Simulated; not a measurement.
# 89SiO₂–11BaO (mol %) glass: distribution of bond angles

An 89SiO₂–11BaO (mol %) glass at 2.59 g/cm³. The cell comes from a melt at 4000 K, run with the pair potential of Pedone and co-workers (2006) and cooled to 300 K at 25 K/ps. After that cell and atoms were relaxed with PBE, which took the density from 2.66 to 2.59 g/cm³.

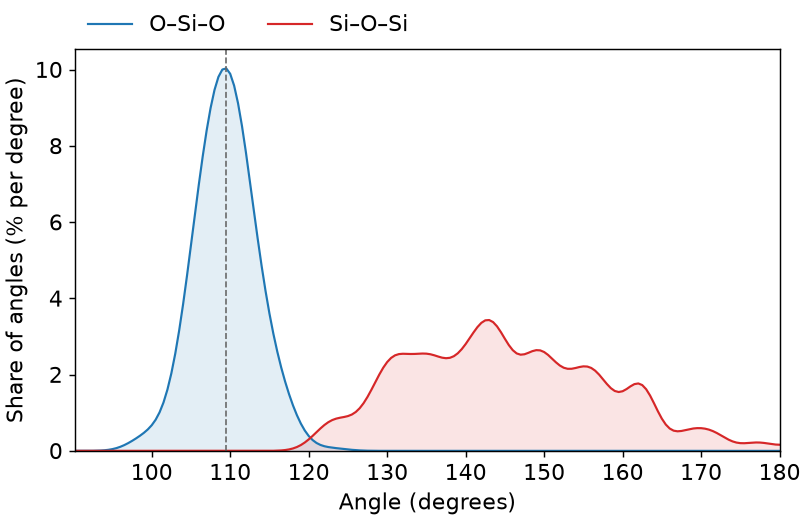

The O–Si–O angles average 109.4° with a standard deviation of 3.7°; every Si atom has four neighbours, and a regular tetrahedron has 109.5° (dashed). The Si–O–Si angles average 145.1° with a standard deviation of 12.3°. The order is thus within the units; the joints between them vary far more. The curves are smoothed by 2°.

Unless a measurement is named, the values are calculated.

The run (cell relaxation, PBE, Ba2Si17O36, 165 atoms, k-mesh 1×1×1, cutoff 420 eV) took 18 min on 4 threads of Arm Neoverse V2, shared host.
